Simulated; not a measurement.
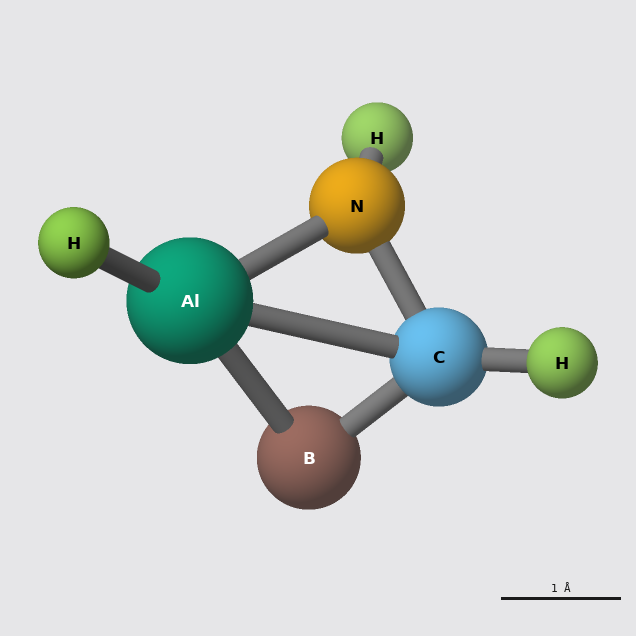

The picture shows a molecular structure as a ball-and-stick model. Every bond is drawn as one stick, whatever its order.

The geometry was computed by an optimisation with PBE0-D4/def2-TZVP. No frequency run is at hand to confirm it as a minimum.

Count the atoms of each element.

Answer. CH3AlBN, 7 atoms: 1 carbon, 3 hydrogen, 1 aluminium, 1 boron and 1 nitrogen.

How many sets of symmetry-equivalent atoms are there?

Answer. 7: 1 B, 1 C, 1 N, 1 Al, 1 H, 1 H, 1 H.

Count the bonded pairs by element.

Answer. 1 C–B, 1 C–N, 1 Al–B, 1 C–H, 1 Al–N, 1 Al–H, 1 N–H, 1 C–Al. Sticks follow a distance rule.

Which point group does it belong to?

Answer. C1.

Time and hardware: the PBE0-D4/def2-TZVP run behind this (7 atoms in its input) needed 25 s of wall time on 2 threads of Arm Neoverse V2. The host was shared, and the program was a development build.
